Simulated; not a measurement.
# Electron bands of puckered SnSe 3 layers in an electric field

Puckered SnSe 3 layers, a = 4.249 Å and b = 4.237 Å in the plane. Computed with PBE (a plane-wave cutoff of 420 eV and 10 × 10 × 1 k-points). The field stands at right angles to the layer. Each panel has its zero at its own valence-band top.

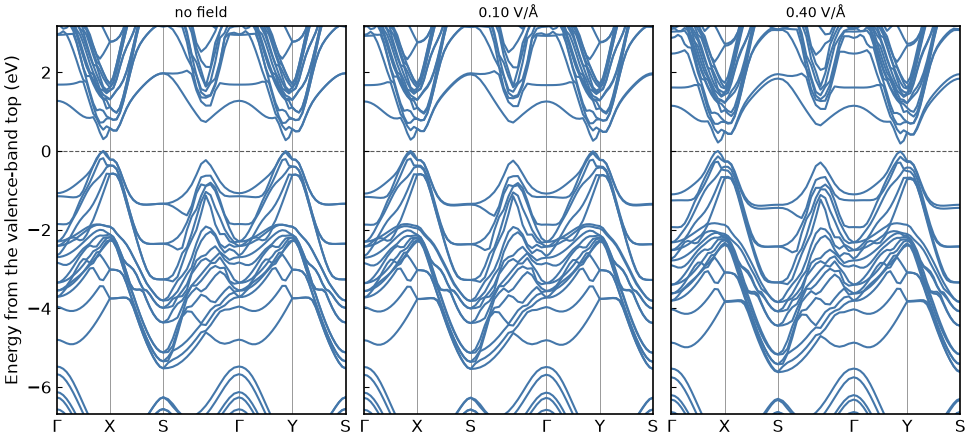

| field | gap on the path (eV) | smallest vertical gap (eV) | valence top | conduction bottom |
| --- | --- | --- | --- | --- |
| no field | 0.27 | 0.27 | between X and Γ (about 12 % of the way from X) | between Y and Γ (about 13 % of the way from Y) |
| 0.10 V/Å | 0.26 | 0.27 | between X and Γ (about 12 % of the way from X) | between Y and Γ (about 13 % of the way from Y) |
| 0.40 V/Å | 0.19 | 0.20 | between X and Γ (about 12 % of the way from X) | between Y and Γ (about 13 % of the way from Y) |

The gap on this path is largest with no field, 0.27 eV, and smallest with 0.40 V/Å, 0.19 eV. Spin–orbit coupling is left out.

What the underlying runs cost (PBE-D3(BJ), SnSe, 12 atoms, k-mesh 10×10×1, cutoff 420 eV), all on 4 threads of Arm Neoverse V1, shared host:

| run | runs | wall time |
| --- | --- | --- |
| SCF, bands and DOS | 1 | 4 min |
| SCF and bands | 2 | 4.4 min each |
